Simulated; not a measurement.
Zn2Cd3

Input file:

```
crystal:
  lattice:
    - [4.2496484839, 0.0, 0.0]
    - [-2.1248242419, 3.6803035442, 0.0]
    - [0.0, 0.0, 8.9383480058]
  atoms:
    - { symbol: Zn, position: [0.3333333333, 0.6666666667, 0.5] }
    - { symbol: Zn, position: [0.6666666667, 0.3333333333, 0.5] }
    - { symbol: Cd, position: [0.0, 0.0, 0.6896967488] }
    - { symbol: Cd, position: [0.0, 0.0, 0.3103032512] }
    - { symbol: Cd, position: [0.0, 0.0, 0.0] }
basis:
  ecutwfc: 420
kpoints:
  mp_grid: { grid: [12, 12, 4] }
hamiltonian:
  xc: pbe
scf:
  occupations: { method: gaussian, width: 0.1 }
output:
  forces: true
  stress: true
  eigenvalues: true
  write_density: true
  write_potential: true
  elf: true
  volumetric_format: npy
relax:
  adjacent_minimum: "off"
  f_tol: 0.01
  max_steps: 80
  cell: { stress_tol: 0.05 }
```

Run with:

```sh
dft run input.yaml --threads 1 --pin off --max-ram 2560MiB --backend cpu --events-out ev --progress --plain --runs-dir out
```

Below, planes, directions and counts refer to the conventional cell (a = 4.36 Å, b = 4.36 Å, c = 8.64 Å, α = 90.00°, β = 90.00°, γ = 120.00°).

The fields are those of the run's last geometry, not of the input's.

Space group P6/mmm; a structure generated by program, which may or may not match a known phase.

Method: DFT PBE, scalar-relativistic, plane waves, PAW.

What will maps of the valence pseudo-density and electron localisation function show?

Zn–Zn (2.51 Å): ρ is about 0.3 e/Å³ halfway; the ELF is about 0.35 at the midpoint.
Cd–Cd (2.77 Å): the density is about 0.28 e/Å³ at the midpoint; the ELF is about 0.30 at the midpoint: no localised pair shows between them.
Zn–Cd (2.95 Å): ρ at the midpoint is about 0.18 e/Å³; the ELF is about 0.25 at the midpoint (no localised pair shows between them).

Does the calculation give a band gap?

It is metallic or semimetallic at this level of theory: no gap opens.

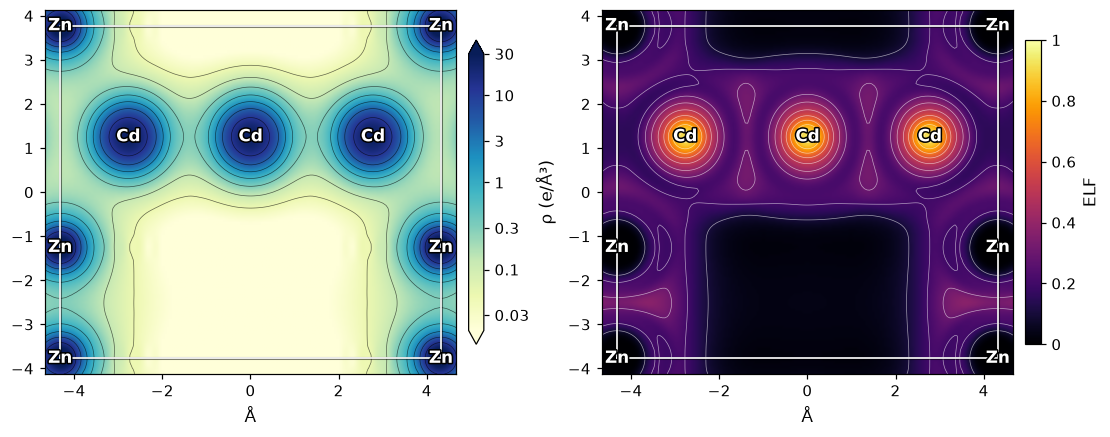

Computed valence pseudo-density and electron localisation function on the (110) plane of the conventional cell, in this order. 

In a PAW calculation such maps are meaningful between the atoms, not at the nuclei.

Timing: the PBE cell relaxation behind this (5 atoms in its input) needed 6.1 min of wall time on one thread of Intel Xeon at 2.5 GHz (Skylake/Cascade Lake), with a peak memory of 0.61 GiB. The host was shared, so the time is rough. The program was a development build.
